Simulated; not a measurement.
```csv
atom,x (Å),y (Å),z (Å)
C,0.0492,1.8743,-1.4028
C,0.3806,1.0611,-0.5154
Si,0.7824,-0.1580,0.7087
N,-0.1094,-1.6818,0.6448
H,2.2164,-0.5998,0.6561
H,0.5496,0.3171,2.1139
H,0.0275,-2.1543,-0.2416
H,-1.1083,-1.5306,0.7303
```

Geometry: PBE0-D4/def2-TZVPD.

The calculation used RKS PBE0-D4/def2-TZVPPD.

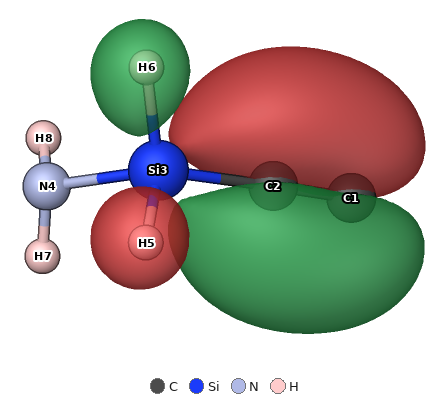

C2H4NSi (charge −1). The HOMO−1 at ±0.08 Å⁻³ᐟ² (green and red are the two phases), seen from one side.

What is the character of this orbital?

Its weight (Hirshfeld) is mainly on C2 (about 45 %) and C1 (about 40 %); π-bonding across C2–C1. Its energy is −1.84 eV.

The PBE0-D4/def2-TZVPPD run behind this (8 atoms in its input) took 1.4 s on 2 threads of AMD EPYC 9B45. The host was shared with other jobs. The program was a development build.
